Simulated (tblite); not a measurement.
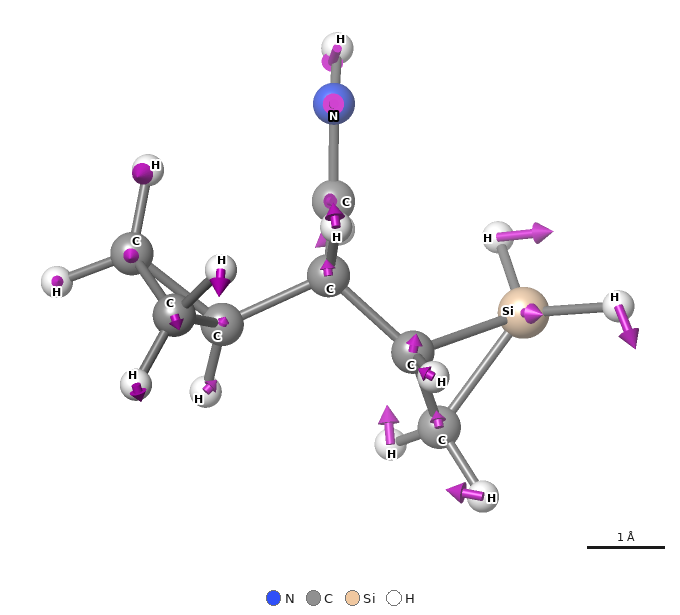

This is a relaxation of C7H13NSi. The starting structure is drawn; purple arrows show the displacements, at their true length. The two geometries are superimposed by the best rigid fit.

Style: ball-and-stick. Shown at a tilt.

All numbers below come from GFN2-xTB geometry optimisation, gas phase (tblite 0.8.0). 

### Atoms of which element are displaced furthest, and by how much?

Hydrogen: up to 0.80 Å, against 0.39 Å for nitrogen.

### Describe the change and its energy.

The largest move after the best rigid fit is that of an H atom, 0.80 Å. By element the largest moves are H 0.80 Å, N 0.39 Å, Si 0.36 Å, C 0.25 Å. Among the contacts that change: C–Si 2.870 → 3.244 Å, C–C 1.468 → 1.537 Å, C–H 1.128 → 1.080 Å, C–C 1.482 → 1.521 Å. Bond angles that change, for instance: C–C–Si 111.3° → 124.2°, Si–C–H 110.9° → 120.7°, C–N–H 125.1° → 115.8°. The energy falls by 24.1 kcal/mol in 123 geometry steps.

Timing: the GFN2-xTB geometry optimisation behind this (22 atoms in its input) took 1.7 s of wall time on one thread of Arm Neoverse N1, with a peak memory of 0.18 GiB. The host was shared, so the time is rough.
